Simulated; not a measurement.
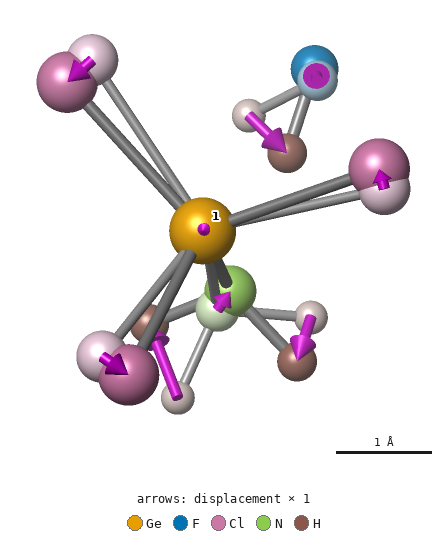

A relaxation of GeNH3Cl3F. The starting structure is drawn faded, the final one solid; purple arrows show the displacements, at their true length. The two geometries are superimposed by the best rigid fit.

A ball-and-stick model, seen from a free direction.

The run was meant to prepare an end point of a later path (reaction) calculation, from a guessed geometry; whether the relaxed structure still is that end point isn't judged here.

These are results of an electronic-structure code, RKS PBE0-D4/def2-SVP, not measurements. (no spin polarisation; force threshold 0.03 eV/Å; at most 50 steps)

Question: Atoms of which element are displaced furthest, and by how much?

Answer: Hydrogen: up to 0.94 Å, against 0.40 Å for fluorine.

Question: What happened in the run?

Answer: The energy falls by 4.91 kcal/mol in 9 accepted moves (11 points after the start). Largest force component: 0.92 eV/Å at the start, 0.025 eV/Å at the end. The line search rejected the trial steps at points 6, 9 of the run, counted from 0. The forces were under the threshold at step 8 (counted from 0), but the run went on from there. The largest move after the best rigid fit is that of an H atom, 0.94 Å. By element the largest moves are H 0.94 Å, F 0.40 Å, Cl 0.35 Å, N 0.24 Å, Ge 0.09 Å. Some distances before and after: Ge–N 1.874 → 1.831 Å, F–H 0.925 → 0.943 Å, Cl–Ge 2.133 → 2.120 Å, Cl–Ge 2.148 → 2.144 Å. Among the angles between lasting bonds that change: Cl–Ge–N 106.3° → 111.9°, Cl–Ge–N 113.2° → 108.0°, Cl–Ge–N 112.4° → 108.2°. Among other motions, groups turn about Ge–N by about 60°.

Limits of the set-up: the start holds two separate molecules, 2.3 Å apart at their closest, whose relative position is a soft coordinate.

The PBE0-D4/def2-SVP relaxation behind this (9 atoms in its input) needed 32 s on 4 threads of Arm Neoverse V2, with a peak memory of 0.38 GiB. Command: `dft run input.yaml --threads 4 --pin off --max-ram 5120MiB --backend cpu --events-out ev --progress --plain --runs-dir out`. The host was shared with other jobs. The program was a development build.
